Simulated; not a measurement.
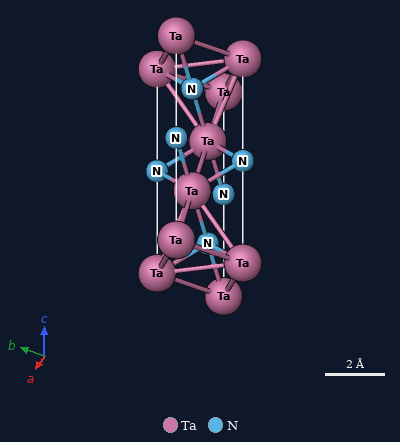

The input geometry (ball-and-stick view of the cell of the calculation, seen at an oblique angle). Near neighbours in the crystal (not all of them lie inside the picture): Ta has 6 N at 2.18 Å and 12 Ta at 3.08 Å; N has 6 Ta at 2.18 Å.

TaN: single-point calculation

- system: TaN (Fm-3m, 6 atoms in the cell)
- method: DFT PBE, scalar-relativistic, plane waves, PAW, no spin polarisation

The structure was built on a prototype by a generator; it need not be a known phase.

## Input
```yaml
crystal:
  lattice:
    - [3.081571, 0.0, 0.0]
    - [-1.540786, 2.668719, 0.0]
    - [0.0, 0.0, 7.548277]
  atoms:
    - { symbol: Ta, position: [0.0, 0.0, 0.0] }
    - { symbol: "N", position: [0.66666667, 0.33333333, 0.16666667] }
    - { symbol: Ta, position: [0.33333333, 0.66666667, 0.33333333] }
    - { symbol: "N", position: [0.0, 0.0, 0.5] }
    - { symbol: Ta, position: [0.66666667, 0.33333333, 0.66666667] }
    - { symbol: "N", position: [0.33333333, 0.66666667, 0.83333333] }
basis:
  ecutwfc: 420
kpoints:
  mp_grid: { grid: [6, 6, 4] }
hamiltonian:
  xc: pbe
scf:
  occupations: { method: gaussian, width: 0.1 }
output:
  forces: true
  stress: true
  eigenvalues: true
```

Launched with:
```bash
dft run input.yaml --threads 1 --pin off --max-ram 2560MiB --backend cpu --events-out ev --progress --plain --runs-dir out
```

## The program's output
```
Engine: dft, aarch64-unknown-linux-gnu
Pseudopotentials: kind: paw
Pseudopotential: Ta, paw, valence charge 13, recommended cutoff 420 eV (normal), Ta.paw
Pseudopotential: N, paw, valence charge 5, recommended cutoff 420 eV (normal), N.paw
Functional definition: PBE
  parameter kappa = 0.804
  parameter beta = 0.06672455060314922
  exchange = pbe_x(kappa = kappa, mu = beta*pi^2/3)
  correlation = pbe_c(beta = beta)
Crystal: 6 atoms, lattice volume = 62.076 Å³
Basis set: ecut = 420 eV, 1213 PW (Γ), exchange–correlation on 48×48×108 points (8 copies of the dense FFT grid, shifted against one another)
Bands: 33, of which v1, the nominal top of the filled ones, is band 27 counted from 1 (26 counted from 0)
Symmetry: 36 space group operations
Space group: Fm-3m (ITA 225), of the structure as read, at distance tolerance 4.0e-5 Å
k-points: 24 of 144
Non-local potential: Ta, projectors of the file, l = 0: 3, l = 1: 2, l = 2: 2, l = 3: 1
Non-local potential: N, projectors of the file, l = 0: 2, l = 1: 2, l = 2: 1
PAW form: soft (Blöchl's): semilocal exchange-correlation on the pseudo side does not see the compensation charge
PAW one-centre angular grid: Ta, 590 points (default); XC on 64 Gauss nodes
PAW one-centre angular grid: N, 110 points (default); XC on 64 Gauss nodes
Initial density: superposition of atomic densities (neutral atoms: chi_scale 0, normalization atom), corrected by the library's trained network
Initial wavefunctions: pseudopotential atomic-orbital guess
Functional: x = pbe(κ = 0.804, μ = 0.2195149727645171), c = pbe(β = 0.06672455060314922)
SCF iter   1: F=—  HF=-30953.602755 eV  |F-HF|=—  |Δ(HF+E_count)|=         —  Δρ=1.78e-3  dr2=1.07e-3  ethr=1.77e-3  ⟨swp⟩=5.2  Hψ=3139  notcnv=0
preconditioner: auto → Resta (q_TF=auto, 2.666 Å⁻¹)  ε∞=7.8  [insulator: Δε(μ)=0.150 eV  Ē_g=9.903 eV  σ=0.100 eV  W_gap=0.53  n_scr=24 (ndim 8)  ℏωp=25.8 eV  f_vac=0.000  D(μ)=1.45/eV (n_scr^D=4)  ε∞_Penn≈7.8]
SCF iter   2: F=—  HF=-30953.602180 eV  |F-HF|=—  |Δ(HF+E_count)|=   5.74e-4  Δρ=9.17e-4  dr2=1.81e-4  ethr=1.99e-6  ⟨swp⟩=2.1  Hψ=1637  notcnv=0
SCF iter   3: F=—  HF=-30953.602512 eV  |F-HF|=—  |Δ(HF+E_count)|=   3.32e-4  Δρ=1.98e-4  dr2=1.24e-5  ethr=3.36e-7  ⟨swp⟩=2.1  Hψ=1124  notcnv=0
SCF iter   4: F=—  HF=-30953.602562 eV  |F-HF|=—  |Δ(HF+E_count)|=   5.01e-5  Δρ=4.01e-5  dr2=6.14e-7  ethr=2.29e-8  ⟨swp⟩=2.0  Hψ=1120  notcnv=0
iter 5 did not close the SCF: its close was put off for the readings that it lacked (scf_convergence_deferred on its scf_iter line)
SCF iter   5: F=-30953.602562 eV  HF=-30953.602562 eV  |F-HF|=5.33e-9  |Δ(HF+E_count)|=   5.07e-8  Δρ=5.08e-6  dr2=7.84e-9  ethr=1.14e-9  ⟨swp⟩=2.9  Hψ=1440  notcnv=0
SCF iter   6: F=-30953.602562 eV  HF=-30953.602562 eV  |F-HF|=3.27e-11  |Δ(HF+E_count)|=   6.07e-9  Δρ=1.01e-6  dr2=2.51e-10  ethr=1.45e-11  ⟨swp⟩=4.0  Hψ=2601  notcnv=0
SCF 1 converged in 6 iterations: F = -30953.602562 eV  dr2 = 2.51e-10
  greatest PAW one-centre occupation: 0.999 electrons in one spin orbital (limit 2), on the Ta atom at site 4 (counted from 0), in its partial waves of l = 0
SCF converged after 6 iterations
Free energy (F): -30953.602562 eV
Harris-Foulkes:  -30953.602562 eV  (|F-HF|=3.27e-11)
Internal energy: -30953.595277 eV  (E = F + TS)
E sigma→0 (E₀):  -30953.598920 eV
Entropy (-TS):   -0.007285 eV (-1.214 meV/atom)
Fermi energy:    22.282766 eV
--- Per-component energies (eV) ---
  E_band       = -100.950174
  E_kinetic    = 1510.691580
  E_local      = -1694.008118  (includes V_loc(G=0)·N_el)
  E_nonlocal   = 181.283582
  E_hartree    = 575.783858
  E_xc         = -842.632262
  E_vxc        = -850.944489  (∫ρ·V_xc dr)
  E_paw        = -25574.152673  (= ΣΔE_a)
  E_vpaw       = -399.541024  (= ΣTr[D̂ρ^β])
  E_aug_tail   = 0.000736  (compensation charges beyond the density's cutoff)
  E_ewald      = -5110.561980
  E_smearing   = -0.007285  (= −TS)
  E_closure    = 0.000000  (closes the sum)
  Σ components = -30953.602562   (vs F -30953.602562, Δ=0.00e0)
--- Forces (eV/Å), atoms counted from 1 ---
  atom   1  Ta     0.00000000     0.00000000     0.00000000
  atom   2  N     -0.00000000     0.00000000    -0.00000000
  atom   3  Ta    -0.00000000     0.00000000     0.00000000
  atom   4  N     -0.00000000     0.00000000     0.00000000
  atom   5  Ta    -0.00000000    -0.00000000     0.00000000
  atom   6  N     -0.00000000    -0.00000000     0.00000000
  max |Σ_I F_I| component: 1.02e-25 eV/Å
--- Stress (GPa, compression-positive) ---
       14.102420      -0.000000      -0.000000
        0.000000      14.102420      -0.000000
       -0.000000      -0.000000      15.670059
  P = ⅓ Tr σ = 14.6250 GPa (146.250 kbar)
--- Band table (eV; the first three rows and the last of 24) ---
  k-point 0: bands = ["-47.0788", "-47.0304", "-47.0304", "-14.0501", "-14.0501", "-13.3830", "-13.3830", "-13.3830", "-13.3830", "-13.3245", "-13.3159", "-13.3159", "3.2874", "5.4707", "5.4707", "13.1719", "13.1719", "15.1733", "15.1733", "15.1733", "15.1733", "18.4525", "18.4525", "18.4532", "20.1731", "20.1763", "20.1763", "22.4195", "22.4195", "22.4375", "22.4375", "22.9988", "22.9988"]
  k-point 1: bands = ["-47.0745", "-47.0466", "-47.0185", "-14.2140", "-13.8185", "-13.3991", "-13.3991", "-13.3933", "-13.3609", "-13.3609", "-13.3220", "-13.3220", "3.4627", "4.6693", "6.1615", "12.1562", "14.5460", "14.7220", "14.7220", "15.9008", "15.9008", "17.6128", "17.8771", "17.8771", "20.4472", "20.4472", "20.5289", "21.5632", "21.9520", "21.9520", "23.1243", "23.1243", "23.5639"]
  k-point 2: bands = ["-47.0627", "-47.0627", "-47.0142", "-14.2729", "-13.5770", "-13.5770", "-13.4050", "-13.4050", "-13.3385", "-13.3385", "-13.3385", "-13.3385", "3.9542", "3.9542", "6.4543", "11.7589", "14.5692", "14.5692", "16.0983", "16.0983", "16.8513", "16.8513", "16.8513", "16.8513", "20.9905", "20.9905", "21.0647", "21.0647", "21.0647", "21.0647", "24.3451", "24.3451", "24.4265"]
  k-point 23: bands = ["-46.9982", "-46.9982", "-46.9982", "-14.0235", "-14.0235", "-14.0235", "-13.7637", "-13.7637", "-13.7637", "-13.5561", "-13.5561", "-13.5561", "5.5139", "5.5139", "5.5139", "13.7358", "13.7358", "13.7358", "15.3059", "15.3059", "15.3059", "15.4278", "15.4278", "15.4278", "22.2739", "22.2739", "22.2739", "22.5034", "22.5034", "22.5034", "25.5316", "25.5316", "25.5316"]
```

## Key numbers

- outcome: converged
- space group (tolerance 0.01 Å): Fm-3m (225)
- electrons treated: 54
- free energy: −30953.6026 eV
- Fermi energy: 22.283 eV
- gap on the k-point mesh: none (metallic)
- pressure: 14.62 GPa
- largest force (length of the vector): under 0.001 eV/Å
- hardware: 1 thread of Arm Neoverse V2, 24 GiB of memory available, shared host
- wall time: 2.1 s
- peak memory: 0.33 GiB

Spin–orbit coupling is left out, which matters for Ta. The cell is under a pressure of 14.6 GPa at this level, so it is not at its equilibrium volume.
